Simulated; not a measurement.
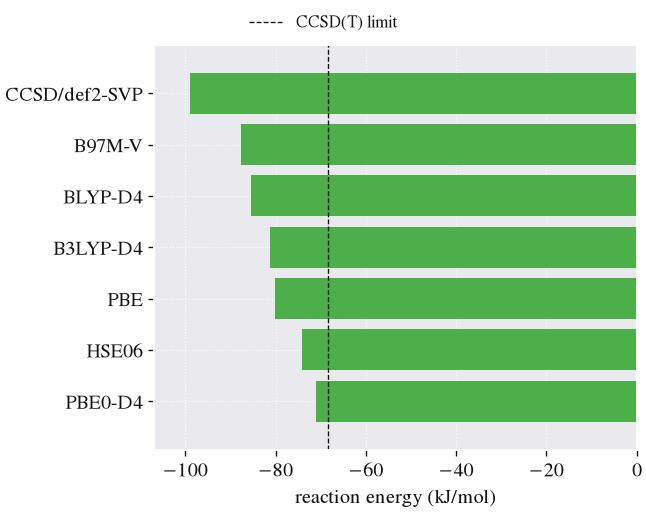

Electronic reaction energy of ZrH₃SeO₂F ([OH][Zr]([OH])([F])[SeH]) + HF (F) → ZrH₂O₂F₂ ([OH][Zr]([OH])([F])[F]) + H₂Se ([SeH2]) (SMILES in brackets) at several levels (functionals in def2-TZVPP unless a basis is named), isolated molecules at PBE0-D4 triple-zeta geometries, minima by their frequencies, no zero-point or thermal terms. The line is frozen-core CCSD(T) at the basis limit (MP2 extrapolated from triple and quadruple zeta, plus CCSD(T) less MP2 in a smaller set). No dispersion term is added to PBE and HSE06. The distance of CCSD/def2-SVP to the limit includes basis error. Core potentials past Kr.

> Which level comes closest to the line (CCSD(T) limit), and which misses most?

Closest PBE0-D4 (−71.1 kJ/mol), against −68.3 kJ/mol; farthest CCSD/def2-SVP (−99.0 kJ/mol).

> Give the values.

```
        level  kJ/mol  less CCSD(T) limit
CCSD/def2-SVP   −99.0               −30.7
       B97M-V   −87.6               −19.3
      BLYP-D4   −85.6               −17.2
     B3LYP-D4   −81.2               −12.8
          PBE   −80.2               −11.9
        HSE06   −74.3                −5.9
      PBE0-D4   −71.1                −2.8
CCSD(T) limit   −68.3                 0.0
```

Known limits of this run: no scalar relativity up to krypton; outer-core shells are correlated without core-valence functions, which makes the correlated values less sure.
